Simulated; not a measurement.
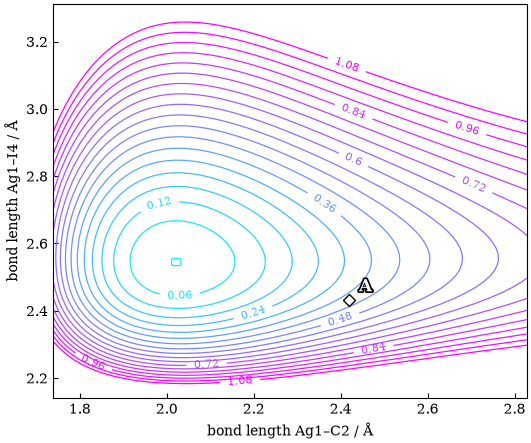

Ag(CO)I. 
- First axis: bond length Ag1–C2. Second axis: bond length Ag1–I4.
- Nothing is relaxed (all other coordinates rigid).
- The scan uses a 9 × 9 grid.
- Energies: eV, counted from the relaxed molecule at the same level.
- Computed with RKS PBE0-D4/def2-TZVP.

The picture shows contour lines labelled in eV (none above 1.08), the point A. Between grid points the surface is interpolated.

### Is A at rest? If not, where is it pushed?

A, at bond length Ag1–C2 = 2.420 Å, bond length Ag1–I4 = 2.433 Å, is not a stationary point. The computed force is 0.99 eV for each Å towards smaller values of bond length Ag1–C2 and 1.4 eV for each Å towards larger values of bond length Ag1–I4.

Time and hardware: the run behind this (4 atoms in its input) took 9.3 min on one thread of Arm Neoverse V1. The host was shared, and the program was a development build.
